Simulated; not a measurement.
# Be2HgN2: a trial structure relaxed

Where does Be2HgN2 go from the start given, Sc2SO2 type (P6_3/mmc, No. 194)?

Program: an electronic-structure code. Level of theory: DFT PBE, scalar-relativistic, plane waves, PAW. These are calculated values, not measurements.

### 1 The starting structure

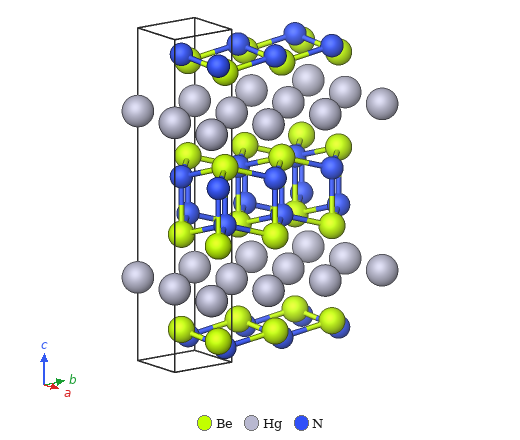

Start, viewed slightly off an axis; beryllium green, mercury light grey, nitrogen blue. 2×3×1 cells are drawn. Atoms on the faces are drawn again on the opposite ones.

Structure file:

```
Be Hg N
1.0
     3.26239    0.00000    0.00000
    -1.63120    2.82532    0.00000
     0.00000    0.00000   11.60414
Be Hg N
4 2 4
Direct
  0.33333 0.66667 0.89298
  0.66667 0.33333 0.39298
  0.33333 0.66667 0.60702
  0.66667 0.33333 0.10702
  0.00000 0.00000 0.25000
  0.00000 0.00000 0.75000
  0.33333 0.66667 0.06610
  0.66667 0.33333 0.56610
  0.33333 0.66667 0.43390
  0.66667 0.33333 0.93390
```

### 2 A first look at the start

File input.yaml:

```yaml
crystal:
  lattice:
    - [3.2623933205, 0.0, 0.0]
    - [-1.6311966603, 2.8253154927, 0.0]
    - [0.0, 0.0, 11.6041360126]
  atoms:
    - { symbol: Be, position: [0.3333333333, 0.6666666667, 0.89298] }
    - { symbol: Be, position: [0.6666666667, 0.3333333333, 0.39298] }
    - { symbol: Be, position: [0.3333333333, 0.6666666667, 0.60702] }
    - { symbol: Be, position: [0.6666666667, 0.3333333333, 0.10702] }
    - { symbol: Hg, position: [0.0, 0.0, 0.25] }
    - { symbol: Hg, position: [0.0, 0.0, 0.75] }
    - { symbol: "N", position: [0.3333333333, 0.6666666667, 0.0661] }
    - { symbol: "N", position: [0.6666666667, 0.3333333333, 0.5661] }
    - { symbol: "N", position: [0.3333333333, 0.6666666667, 0.4339] }
    - { symbol: "N", position: [0.6666666667, 0.3333333333, 0.9339] }
basis:
  ecutwfc: 420
kpoints:
  mp_grid: { grid: [6, 6, 2] }
hamiltonian:
  xc: pbe
scf:
  occupations: { method: gaussian, width: 0.1 }
  lower_state_search: "off"
output:
  forces: true
  stress: true
  eigenvalues: true
```

On the command line:

```bash
$ dft run input.yaml --threads 1 --pin off --max-ram 2560MiB --backend cpu --events-out ev --progress --plain --runs-dir out
```

Output, shortened:

```text
Warning: RAYON_NUM_THREADS=1 ignored (pool sized by the plan → 1); use --threads N
[...]
Pseudopotentials: kind: paw
Pseudopotential: Be, paw, valence charge 2, recommended cutoff 420 eV (normal), Be.paw
Pseudopotential: Hg, paw, valence charge 20, recommended cutoff 420 eV (normal), Hg.paw
Pseudopotential: N, paw, valence charge 5, recommended cutoff 420 eV (normal), N.paw
Functional definition: PBE
[...]
Crystal: 10 atoms, lattice volume = 106.959 Å³
Basis set: ecut = 420 eV, 2139 PW (Γ), exchange–correlation on 48×48×160 points (8 copies of the dense FFT grid, shifted against one another)
Bands: 44, of which v1, the nominal top of the filled ones, is band 34 counted from 1 (33 counted from 0)
Symmetry: 24 space group operations
[...]
Entropy (-TS):   -0.009000 eV (-0.900 meV/atom)
Fermi energy:    10.716124 eV
[...]
--- Forces (eV/Å), atoms counted from 1 ---
  atom   1  Be    -0.00000000    -0.00000000     3.46660635
  atom   2  Be    -0.00000000     0.00000000     3.46660635
  atom   3  Be    -0.00000000    -0.00000000    -3.46660635
  atom   4  Be     0.00000000     0.00000000    -3.46660635
  atom   5  Hg    -0.00000000    -0.00000000     0.00000000
  atom   6  Hg     0.00000000     0.00000000     0.00000000
  atom   7  N      0.00000000     0.00000000     3.05341398
  atom   8  N     -0.00000000    -0.00000000     3.05341398
[...]
--- Stress (GPa, compression-positive) ---
      -10.984690      -0.000000       0.000000
        0.000000     -10.984690       0.000000
        0.000000       0.000000      -1.041912
  P = ⅓ Tr σ = -7.6704 GPa (-76.704 kbar)
--- Band table (eV; the first three rows and the last of 14) ---
[...]
```

Wall time 4 s (1 thread of Arm Neoverse V1, shared host); peak memory 0.37 GiB.

The probe gives pressure -7.7 GPa, largest force 3.47 eV/Å, gap on this mesh none (metal). With stress or forces this large, a rough relaxation on a coarse mesh goes ahead of the careful one.

[end of part 1 of 4]
